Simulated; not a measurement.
## Bi2Te3 quintuple layer monolayer in a perpendicular field

Aim: how the Bi2Te3 quintuple layer monolayer screens a field along its normal, and what the field does to its bands. A positive field points along +c.

Main program and level: unnamed code; plane-wave DFT, PBE-D3(BJ), built-in PAW, in the first sound run; inputs show where later runs differ.

## Step 1: Starting point

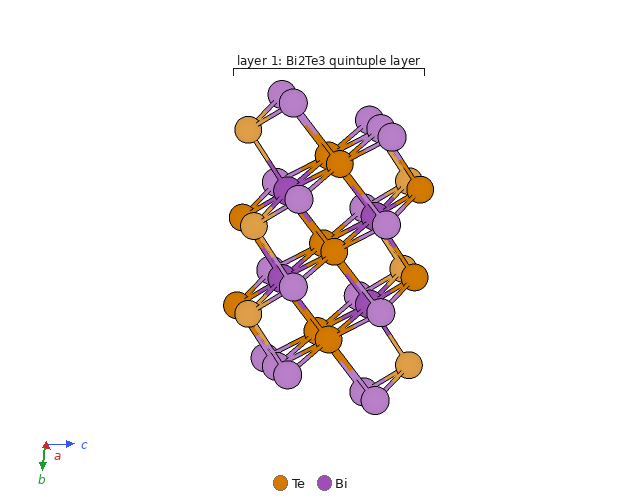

The starting structure, seen from the side, with the c axis across the page (tellurium orange, bismuth purple). 1×2×1 cells are drawn. Some periodic images of atoms are drawn too.

The cell holds 5 atoms: 3 Te and 2 Bi. Its edges and angles: a = 4.440 Å, b = 4.440 Å, c = 45.400 Å, α = 90.0°, β = 90.0°, γ = 120.0°. Vacuum lies along c.

## Step 2: Relaxation

The starting cell is a guess, so the in-plane lattice and the atoms are relaxed first, with the slab cut off from its images along the normal.

File input.yaml:

```yaml
crystal:
  lattice:
    - [4.44, 0.0, 0.0]
    - [-2.22, 3.8451527928, 0.0]
    - [0.0, 0.0, 45.4000000022]
  atoms:
    - { symbol: Te, position: [0.3333333333, 0.6666666667, 0.4207048458] }
    - { symbol: Bi, position: [0.6666666667, 0.3333333333, 0.4570484581] }
    - { symbol: Te, position: [0.0, 0.0, 0.5] }
    - { symbol: Bi, position: [0.3333333333, 0.6666666667, 0.5429515419] }
    - { symbol: Te, position: [0.6666666667, 0.3333333333, 0.5792951542] }
  periodic: [true, true, false]
kpoints:
  mp_grid: { grid: [12, 12, 1] }
hamiltonian:
  xc: pbe
  dispersion: d3bj
scf:
  occupations: { method: fermi_dirac, width: 0.05 }
  convergence: { dr2_threshold: 1.0e-09 }
relax:
  f_tol: 0.004
  max_steps: 90
  cell: {}
output:
  write_potential: true
  write_density: true
  volumetric_format: npy
```

Launch:

```
> dft run input.yaml --threads 4 --pin off --max-ram 6144MiB --backend cpu --events-out ev --progress --plain --runs-dir out
```

Numbers of over 12 decimals in the logs are rounded to 6 here.

The program printed:

```text
Warning: relax.cell: scf.convergence.dr2_threshold = 1e-9 eV is looser than the 1.69010275792e-10 eV advised for a relaxation that steers and ends on the stress (1e-10 eV for each atom of the cell: 5, times the square of relax.cell.stress_2d_tol = 0.05 N/m over 17.2 Å (the atoms' height at the walk's start and 5 Å past either face), 2.907e-2 GPa, over a crystal's default 0.05). What an SCF threshold leaves in a stress goes as its square root, and in the free energy as the threshold itself, and one threshold admits the most on a small cell: [figures from the program's tests cut] Set scf.convergence.dr2_threshold to 1.69010275792e-10 eV or tighter. [rest of the remark cut]
Engine: dft, x86_64-unknown-linux-gnu
Pseudopotentials: kind: paw
Pseudopotential: Te, paw, valence charge 16, recommended cutoff 420 eV (normal), Te.paw
Pseudopotential: Bi, paw, valence charge 15, recommended cutoff 420 eV (normal), Bi.paw
Functional definition: PBE
  parameter kappa = 0.804
  parameter beta = 0.066725
  exchange = pbe_x(kappa = kappa, mu = beta*pi^2/3)
  correlation = pbe_c(beta = beta)
Crystal: 5 atoms, lattice volume = 775.091 Å³
Basis set: ecut = 420 eV, 15253 PW (Γ), exchange–correlation on 60×60×640 points (8 copies of the dense FFT grid, shifted against one another)
Bands: 47, of which v1, the nominal top of the filled ones, is band 39 counted from 1 (38 counted from 0)
Symmetry: 12 space group operations
Space group: P-3m1 (ITA 164), of the structure as read, at distance tolerance 9.2e-5 Å
k-points: 19 of 144
Non-local potential: Te, projectors of the file, l = 0: 2, l = 1: 2, l = 2: 2, l = 3: 2
Non-local potential: Bi, projectors of the file, l = 0: 2, l = 1: 2, l = 2: 2, l = 3: 2
PAW form: soft (Blöchl's): semilocal exchange-correlation on the pseudo side does not see the compensation charge
PAW one-centre angular grid: Te, 590 points (default); XC on 64 Gauss nodes
PAW one-centre angular grid: Bi, 590 points (default); XC on 64 Gauss nodes
Initial density: superposition of atomic densities (neutral atoms: chi_scale 0, normalization atom), corrected by the library's trained network
Initial wavefunctions: pseudopotential atomic-orbital guess
Functional: x = pbe(κ = 0.804, μ = 0.219515), c = pbe(β = 0.066725)
SCF iter   1: F=—  HF=-45735.836087 eV  |F-HF|=—  |Δ(HF+E_count)|=         —  Δρ=8.07e-4  dr2=6.33e-2  ethr=1.77e-3  ⟨swp⟩=20.0  Hψ=6012  notcnv=0  defer=3
preconditioner: auto → Resta (q_TF=auto, 1.861 Å⁻¹)  ε∞=1.7  [insulator: Δε(μ)=0.772 eV  Ē_g=8.364 eV  σ=0.050 eV  W_gap=1.00  n_scr=104 (ndim 8)  ℏωp=7.1 eV  f_vac=0.755  D(μ)=0.00/eV (n_scr^D=0)  ε∞_Penn≈1.7  vacuum switching on, ρ_ref=5.1e-3 e/Å³]
SCF iter   2: F=—  HF=-45735.855084 eV  |F-HF|=—  |Δ(HF+E_count)|=   1.90e-2  Δρ=1.51e-3  dr2=2.18e-1  ethr=8.11e-5  ⟨swp⟩=5.2  Hψ=2343  notcnv=0  defer=24
SCF iter   3: F=—  HF=-45735.832238 eV  |F-HF|=—  |Δ(HF+E_count)|=   2.28e-2  Δρ=2.09e-4  dr2=4.49e-4  ethr=8.11e-5  ⟨swp⟩=3.6  Hψ=1271  notcnv=0  defer=24
SCF iter   4: F=—  HF=-45735.833057 eV  |F-HF|=—  |Δ(HF+E_count)|=   8.19e-4  Δρ=1.02e-4  dr2=9.46e-5  ethr=5.76e-7  ⟨swp⟩=3.7  Hψ=1985  notcnv=0  defer=24
SCF iter   5: F=—  HF=-45735.833204 eV  |F-HF|=—  |Δ(HF+E_count)|=   1.47e-4  Δρ=4.18e-5  dr2=1.12e-5  ethr=1.21e-7  ⟨swp⟩=2.8  Hψ=1544  notcnv=0  defer=24
SCF iter   6: F=—  HF=-45735.833247 eV  |F-HF|=—  |Δ(HF+E_count)|=   4.31e-5  Δρ=8.56e-6  dr2=1.16e-6  ethr=1.44e-8  ⟨swp⟩=3.0  Hψ=1730  notcnv=0  defer=24
SCF iter   7: F=—  HF=-45735.833395 eV  |F-HF|=—  |Δ(HF+E_count)|=   1.48e-4  Δρ=2.51e-6  dr2=7.33e-8  ethr=1.48e-9  ⟨swp⟩=3.4  Hψ=1995  notcnv=0  defer=24
SCF iter   8: F=—  HF=-45735.833395 eV  |F-HF|=—  |Δ(HF+E_count)|=   1.36e-7  Δρ=7.85e-7  dr2=6.23e-9  ethr=9.40e-11  ⟨swp⟩=2.9  Hψ=1767  notcnv=0  defer=24
SCF iter   9: F=-45735.833395 eV  HF=-45735.833395 eV  |F-HF|=1.78e-9  |Δ(HF+E_count)|=   1.50e-8  Δρ=2.03e-7  dr2=4.07e-10  ethr=1.28e-12  ⟨swp⟩=13.0  Hψ=7330  notcnv=0
SCF 1 converged in 9 iterations: F = -45735.833395 eV  dr2 = 4.07e-10
  greatest PAW one-centre occupation: 0.998 electrons in one spin orbital (limit 2), on the Te atom at site 4 (counted from 0), in its partial waves of l = 2
relax step   1: F+E_penalty+E_count = -45735.83339470 eV  Δ(F+E_penalty+E_count) = +0.000e0 eV  max|allowed force component| = 2.955e-1 eV/Å  Δτ_max = 0.0000 Å  P = -0.192 N/m  Ω = 775.091 Å³  fix = [c, alpha, beta]  reactions: c +0.000 N/m  (9 SCF iters, accepted)
Crystal: 5 atoms, lattice volume = 762.653 Å³
Basis set: ecut = 420 eV, 15037 PW (Γ), exchange–correlation on 60×60×640 points (8 copies of the dense FFT grid, shifted against one another)
Initial density: handed on by an earlier stage of this run
Initial wavefunctions: those handed on with the density
iter 1 solved again at ethr=3.57e-5 eV; its pass at ethr=3.10e-3 eV (dr2=2.79e-2 eV) is discarded
SCF iter   1: F=—  HF=-45735.871271 eV  |F-HF|=—  |Δ(HF+E_count)|=         —  Δρ=2.23e-3  dr2=2.79e-2  ethr=3.57e-5  ⟨swp⟩=3.5  Hψ=6273  notcnv=0  defer=1
preconditioner: auto → Resta (q_TF=auto, 1.866 Å⁻¹)  ε∞=1.8  [insulator: Δε(μ)=1.019 eV  Ē_g=8.215 eV  σ=0.050 eV  W_gap=1.00  n_scr=104 (ndim 8)  ℏωp=7.1 eV  f_vac=0.746  D(μ)=0.00/eV (n_scr^D=0)  ε∞_Penn≈1.8  vacuum switching on, ρ_ref=4.9e-3 e/Å³]
SCF iter   2: F=—  HF=-45735.869981 eV  |F-HF|=—  |Δ(HF+E_count)|=   1.29e-3  Δρ=1.21e-3  dr2=1.35e-2  ethr=3.57e-5  ⟨swp⟩=2.8  Hψ=1473  notcnv=0
SCF iter   3: F=—  HF=-45735.874148 eV  |F-HF|=—  |Δ(HF+E_count)|=   4.17e-3  Δρ=7.29e-4  dr2=4.26e-2  ethr=1.73e-5  ⟨swp⟩=3.5  Hψ=1670  notcnv=0  defer=1  recentre
SCF iter   4: F=—  HF=-45735.870271 eV  |F-HF|=—  |Δ(HF+E_count)|=   3.88e-3  Δρ=2.25e-4  dr2=4.91e-4  ethr=1.73e-5  ⟨swp⟩=2.4  Hψ=1218  notcnv=0
SCF iter   5: F=—  HF=-45735.870374 eV  |F-HF|=—  |Δ(HF+E_count)|=   1.02e-4  Δρ=7.51e-5  dr2=3.51e-5  ethr=6.30e-7  ⟨swp⟩=2.8  Hψ=1574  notcnv=0
SCF iter   6: F=—  HF=-45735.870408 eV  |F-HF|=—  |Δ(HF+E_count)|=   3.50e-5  Δρ=1.56e-5  dr2=1.63e-6  ethr=4.50e-8  ⟨swp⟩=2.8  Hψ=1756  notcnv=0
SCF iter   7: F=—  HF=-45735.870563 eV  |F-HF|=—  |Δ(HF+E_count)|=   1.55e-4  Δρ=5.75e-6  dr2=1.38e-7  ethr=2.09e-9  ⟨swp⟩=3.6  Hψ=2017  notcnv=0
SCF iter   8: F=—  HF=-45735.870563 eV  |F-HF|=—  |Δ(HF+E_count)|=   2.07e-7  Δρ=8.63e-7  dr2=5.71e-9  ethr=1.77e-10  ⟨swp⟩=2.7  Hψ=1640  notcnv=0
SCF iter   9: F=-45735.870563 eV  HF=-45735.870563 eV  |F-HF|=8.15e-10  |Δ(HF+E_count)|=   8.07e-9  Δρ=1.91e-7  dr2=2.31e-10  ethr=1.28e-12  ⟨swp⟩=12.8  Hψ=6965  notcnv=0
SCF 2 converged in 9 iterations: F = -45735.870563 eV  dr2 = 2.31e-10
[...]
SCF iter   4: F=—  HF=-45735.886201 eV  |F-HF|=—  |Δ(HF+E_count)|=   1.94e-5  Δρ=5.81e-5  dr2=3.52e-5  ethr=5.16e-7  ⟨swp⟩=2.0  Hψ=1065  notcnv=0
SCF iter   5: F=—  HF=-45735.886245 eV  |F-HF|=—  |Δ(HF+E_count)|=   4.37e-5  Δρ=1.24e-5  dr2=1.11e-6  ethr=4.51e-8  ⟨swp⟩=2.3  Hψ=1271  notcnv=0
SCF iter   6: F=—  HF=-45735.886396 eV  |F-HF|=—  |Δ(HF+E_count)|=   1.51e-4  Δρ=2.35e-6  dr2=3.19e-8  ethr=1.43e-9  ⟨swp⟩=3.2  Hψ=1756  notcnv=0
SCF iter   7: F=—  HF=-45735.886396 eV  |F-HF|=—  |Δ(HF+E_count)|=   3.60e-8  Δρ=6.36e-7  dr2=3.49e-9  ethr=4.09e-11  ⟨swp⟩=3.3  Hψ=1931  notcnv=0
SCF iter   8: F=-45735.886396 eV  HF=-45735.886396 eV  |F-HF|=2.69e-10  |Δ(HF+E_count)|=   4.10e-9  Δρ=1.75e-7  dr2=2.61e-10  ethr=1.28e-12  ⟨swp⟩=11.8  Hψ=6742  notcnv=0
SCF 3 converged in 8 iterations: F = -45735.886396 eV  dr2 = 2.61e-10
relax step   3: F+E_penalty+E_count = -45735.88639584 eV  Δ(F+E_penalty+E_count) = -1.583e-2 eV  max|allowed force component| = 4.438e-2 eV/Å  Δτ_max = 0.0275 Å  P = -0.583 N/m  Ω = 755.479 Å³  energy of the carried Pulay correction = +7.677e-4 eV  fix = [c, alpha, beta]  reactions: c -0.000 N/m  (8 SCF iters, accepted)
[...]
relax step   4: F+E_penalty+E_count = -45735.89040007 eV  Δ(F+E_penalty+E_count) = -4.004e-3 eV  max|allowed force component| = 1.289e-2 eV/Å  Δτ_max = 0.0111 Å  P = -0.019 N/m  Ω = 746.436 Å³  energy of the carried Pulay correction = +1.128e-3 eV  fix = [c, alpha, beta]  reactions: c -0.000 N/m  (8 SCF iters, accepted)
[...]
relax step   5: F+E_penalty+E_count = -45735.89053849 eV  Δ(F+E_penalty+E_count) = -1.384e-4 eV  max|allowed force component| = 2.003e-3 eV/Å  Δτ_max = 0.0064 Å  P = +0.003 N/m  Ω = 745.225 Å³  energy of the carried Pulay correction = +1.177e-3 eV  fix = [c, alpha, beta]  reactions: c +0.000 N/m  (7 SCF iters, accepted)
Initial wavefunctions: pseudopotential atomic-orbital guess (no wavefunctions were taken with the density)
iter 1 solved again at ethr=2.38e-6 eV; its pass at ethr=3.10e-3 eV (dr2=1.86e-3 eV) is discarded
SCF iter   1: F=—  HF=-45735.889189 eV  |F-HF|=—  |Δ(HF+E_count)|=         —  Δρ=2.19e-5  dr2=6.44e-7  ethr=2.38e-6  ⟨swp⟩=5.0  Hψ=8623  notcnv=0
eigensolver tolerance schedule: the retry pair's looser diagonalisation over-reported the residual by 2881.95 of it (diagonalisation noise at an unbounded share of the residual, at the tolerance the schedule requests for it); recorded, not acted on — ethr = c·dr2/N_el stays at c = 1.0e-1
preconditioner: auto → Resta (q_TF=auto, 1.873 Å⁻¹)  ε∞=1.7  [insulator: Δε(μ)=1.069 eV  Ē_g=8.315 eV  σ=0.050 eV  W_gap=1.00  n_scr=104 (ndim 8)  ℏωp=7.2 eV  f_vac=0.747  D(μ)=0.00/eV (n_scr^D=0)  ε∞_Penn≈1.7  vacuum switching on, ρ_ref=5.0e-3 e/Å³]
SCF iter   2: F=—  HF=-45735.889374 eV  |F-HF|=—  |Δ(HF+E_count)|=   1.85e-4  Δρ=1.01e-5  dr2=1.31e-7  ethr=8.26e-10  ⟨swp⟩=5.5  Hψ=3045  notcnv=0
SCF iter   3: F=—  HF=-45735.889375 eV  |F-HF|=—  |Δ(HF+E_count)|=   2.27e-7  Δρ=2.25e-6  dr2=2.18e-8  ethr=1.69e-10  ⟨swp⟩=3.4  Hψ=1836  notcnv=0
SCF iter   4: F=—  HF=-45735.889375 eV  |F-HF|=—  |Δ(HF+E_count)|=   6.96e-9  Δρ=6.96e-7  dr2=1.03e-8  ethr=2.80e-11  ⟨swp⟩=3.7  Hψ=1786  notcnv=0
SCF iter   5: F=—  HF=-45735.889375 eV  |F-HF|=—  |Δ(HF+E_count)|=   1.22e-9  Δρ=4.70e-7  dr2=1.51e-8  ethr=1.32e-11  ⟨swp⟩=2.4  Hψ=1117  notcnv=0
SCF iter   6: F=—  HF=-45735.889375 eV  |F-HF|=—  |Δ(HF+E_count)|=   1.03e-9  Δρ=2.12e-7  dr2=2.17e-9  ethr=1.32e-11  ⟨swp⟩=1.5  Hψ=961  notcnv=0
SCF iter   7: F=-45735.889375 eV  HF=-45735.889375 eV  |F-HF|=2.11e-10  |Δ(HF+E_count)|=  3.20e-10  Δρ=5.49e-8  dr2=6.49e-11  ethr=1.28e-12  ⟨swp⟩=16.6  Hψ=6878  notcnv=0
SCF 6 converged in 7 iterations: F = -45735.889375 eV  dr2 = 6.49e-11
  greatest PAW one-centre occupation: 0.998 electrons in one spin orbital (limit 2), on the Te atom at site 2 (counted from 0), in its partial waves of l = 2
relax step   6: F+E_penalty+E_count = -45735.88937457 eV  Δ(F+E_penalty+E_count) = +1.164e-3 eV  max|allowed force component| = 2.100e-3 eV/Å  Δτ_max = 0.0000 Å  P = +0.002 N/m  Ω = 745.225 Å³  fix = [c, alpha, beta]  reactions: c +0.000 N/m  stress off target by 2.39e-3 N/m on what of the cell is left free  SCF on the basis re-selected at this cell (its energy is not comparable with the rows above)  (7 SCF iters)
basis re-selected at this cell: Δ(F+E_penalty+E_count) = +1.164e-3 eV, ΔP = -0.001 N/m vs the last step (what re-selecting the basis moved, of the pressure what is left beyond the Pulay correction that the steps carried, after the strain that the cell walked since its last selection, with what the two solves' SCF thresholds leave and, on support functions, any second-order correction that the steps lacked; it is no m [...]
WARN: The output density's exchange-correlation potential varies sharply where the density is thin. Do not read a vacuum level from v_tot or v_xc, or from such a field of the output density. On a cell that repeats whose density bears no net charge and no dipole along the vacuum's axis use v_es (v_loc + v_h of the components); under efield.dipole_correction with no amplitude use v_es + v_field, which holds any externa [...]
SCF converged after 7 iterations
Free energy (F): -45735.889375 eV
Harris-Foulkes:  -45735.889375 eV  (|F-HF|=2.11e-10)
Internal energy: -45735.889372 eV  (E = F + TS)
E sigma→0 (E₀):  -45735.889373 eV
Entropy (-TS):   -0.000002 eV (-0.000 meV/atom)
Fermi energy:    -4.774380 eV
--- Per-component energies (eV) ---
  E_band       = -2087.039285
  E_kinetic    = 1143.718368
  E_local      = -280161.992555  (includes V_loc(G=0)·N_el)
  E_nonlocal   = 192.042732
  E_hartree    = 139526.100972
  E_xc         = -675.987639
  E_vxc        = -601.127194  (∫ρ·V_xc dr)
  E_paw        = -35312.705442  (= ΣΔE_a)
  E_vpaw       = -1711.883058  (= ΣTr[D̂ρ^β])
  E_aug_tail   = -0.001417  (compensation charges beyond the density's cutoff)
  E_ewald      = 129554.717730
  E_disp       = -1.782122  (pairwise vdW)
  E_smearing   = -0.000002  (= −TS)
  E_closure    = -0.000000  (closes the sum)
  Σ components = -45735.889375   (vs F -45735.889375, Δ=0.00e0)
--- Forces (eV/Å), atoms counted from 1 ---
  atom   1  Te    -0.00000000    -0.00000000    -0.00209957
  atom   2  Bi     0.00000000     0.00000000     0.00094045
  atom   3  Te     0.00000000     0.00000000     0.00000000
  atom   4  Bi    -0.00000000    -0.00000000    -0.00094045
  atom   5  Te     0.00000000     0.00000000     0.00209957
  max |Σ_I F_I| component: 9.25e-18 eV/Å
--- 2D stress c σ (N/m, compression-positive) ---
        0.002386       0.000000       0.000000
        0.000000       0.002386       0.000000
        0.000000       0.000000       0.000000
  P = ½ c Tr σ = 0.0024 N/m
--- Band table (eV; the first three rows and the last of 19) ---
  k-point 0: bands = [... 35 lower, -6.1967, -5.8194, -5.6664, -5.6664, -4.3237, -3.7679, -3.7679, -2.9409, ... 4 higher]
  k-point 1: bands = [... 35 lower, -6.2495, -5.7494, -5.6281, -5.3976, -4.0998, -3.6738, -3.6568, -2.9672, ... 4 higher]
  k-point 2: bands = [... 35 lower, -6.5450, -5.7521, -5.6236, -5.4184, -3.8809, -3.4194, -3.3370, -2.5749, ... 4 higher]
  k-point 18: bands = [... 35 lower, -7.6760, -6.5466, -5.8307, -5.8307, -3.4650, -2.7946, -2.7946, -1.5100, ... 4 higher]
  the weakly bound empty levels are not read free of the cell's end (no_gap_told)
--- Relaxed structure (5 steps of the walk, 5 accepted, 1 SCFs on fresh bases) ---
  F+E_penalty+E_count = -45735.88937457 eV   max|allowed force component| = 2.100e-3 eV/Å   (the final SCF, on the basis selected at the relaxed cell)
  cell:  # Å, volume = 745.2253 Å³
    - [4.353620, 0.0, 0]
    - [-2.176810, 3.770346, 0]
    - [0, 0, 45.4000000022]
  atoms:
    - { symbol: Te, position: [0.333333, 0.666667, 0.416646] }
    - { symbol: Bi, position: [0.666667, 0.333333, 0.454921] }
    - { symbol: Te, position: [0, 0, 0.500000] }
    - { symbol: Bi, position: [0.333333, 0.666667, 0.545079] }
    - { symbol: Te, position: [0.666667, 0.333333, 0.583354] }
```

It took 35 s on 4 threads of Intel Xeon 6975P-C (Granite Rapids), shared host; peak memory 1.6 GiB.

Relaxation path:

```
step  energy less that of the first step (eV)  largest force component (eV/Å)  volume (Å³)
   1                                   0.0000                          0.2955       775.09
   2                                  -0.0372                          0.2159       762.65
   3                                  -0.0530                          0.0444       755.48
   4                                  -0.0570                          0.0129       746.44
   5                                  -0.0571                          0.0020       745.23
  6*                                  -0.0560                          0.0021       745.23
```

Relaxation steps marked * repeat the geometry before them on a plane-wave basis chosen anew for their cell, so energy and pressure can jump there.

Forces are held to the 12 operations that the run works with; a distortion that breaks them can't arise in this run.

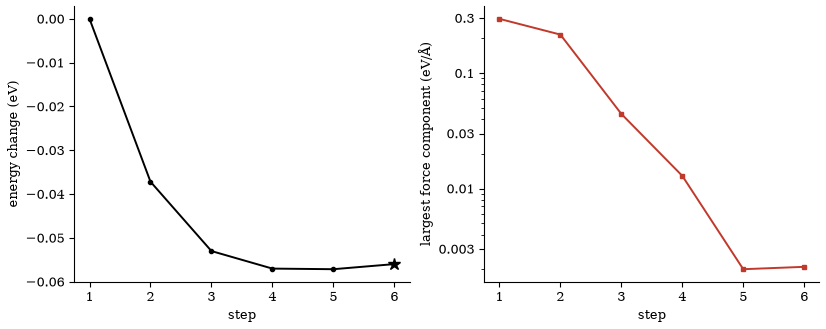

Energy and largest force along the relaxation. Stars mark steps on a basis chosen anew.

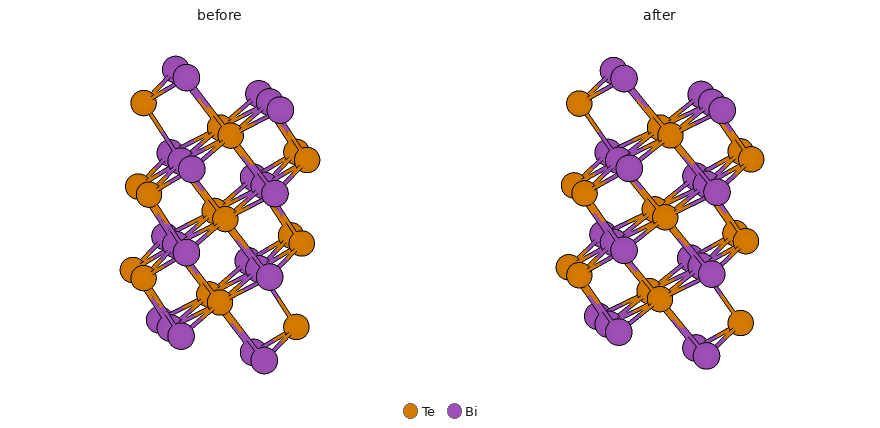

The structure before and after the relaxation, drawn at the same scale.

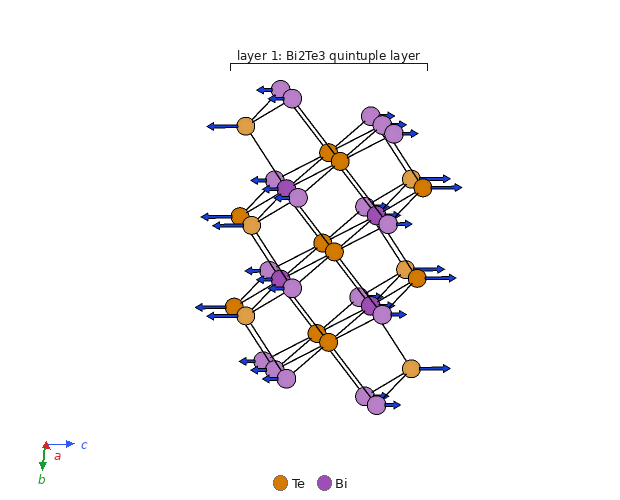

Displacements in the relaxation, exaggerated, measured against the changing cell; the longest in the cell stands for 0.18 Å. 1×2×1 cells are drawn. Some periodic images of atoms are drawn too.

```
cell as run  before  after  change
      a (Å)   4.440  4.354  -1.9 %
      b (Å)   4.440  4.354  -1.9 %
```

The atoms that moved most (Å, along periodic axes as changes of fractional coordinates times the final cell, across vacuum about the mean position):

```
atom     dx     dy      dz  length
 Te1  0.000  0.000  -0.184   0.184
 Te5  0.000  0.000   0.184   0.184
 Bi2  0.000  0.000  -0.097   0.097
 Bi4  0.000  0.000   0.097   0.097
```

The relaxed structure:

```xyz
5
Lattice="4.3536 0.0000 0.0000 -2.1768 3.7703 0.0000 0.0000 0.0000 45.4000" Properties=species:S:1:pos:R:3
Te    0.0000    2.5136   18.9157
Bi    2.1768    1.2568   20.6534
Te    0.0000    0.0000   22.7000
Bi    0.0000    2.5136   24.7466
Te    2.1768    1.2568   26.4843
```

The lattice constant a goes from 4.440 to 4.354 Å.

[end of part 1 of 3]

[Logs are printed without paths, hosts, clocks, repeated set-up lines and the standing remarks that a program may print on its own settings, such as how far it seeks lower states.]

[Hosts, paths, dates, database ids (printed as entryN), source tags and the programs' standing remarks are cut or masked in the printed files.]

[Maps of the electrostatic potential energy from the program leave out the sawtooth potential of an applied field or a dipole correction, so their vacuum need not be flat; planar profiles and work functions include it.]
